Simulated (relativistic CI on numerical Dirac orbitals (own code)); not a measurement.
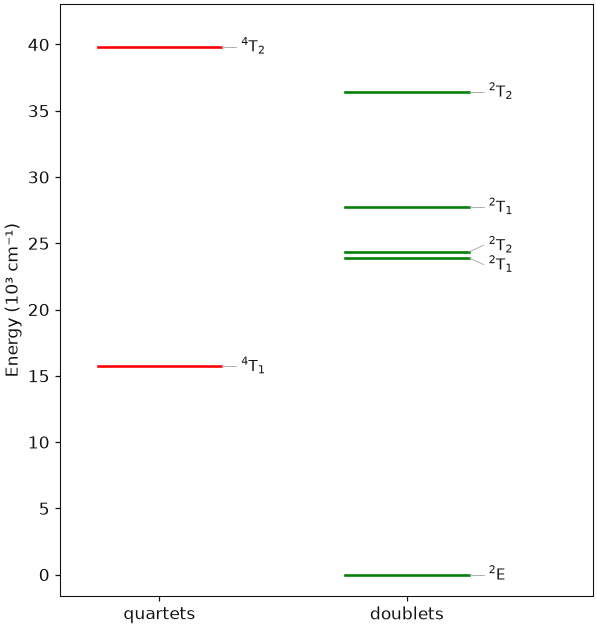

Terms of a d⁷ ion in a cubic field. Parametric ligand-field model of a d shell (Racah B and C, crystal field, no spin-orbit coupling), computed by exact diagonalisation.

Which cubic field and Racah parameters give this ladder?

Answer. Octahedral, |10Dq| = 25,400 cm⁻¹, B = 540 cm⁻¹, C = 1,910 cm⁻¹. The ground term is ²E, low spin, with 1.0 electrons in the e pair. Lowest spin-allowed bands: ²T₁ at 23,900 cm⁻¹, ²T₂ at 24,300 cm⁻¹ and ²T₁ at 27,700 cm⁻¹. Lowest spin-forbidden terms: ⁴T₁ at 15,700 cm⁻¹ and ⁴T₂ at 39,800 cm⁻¹.
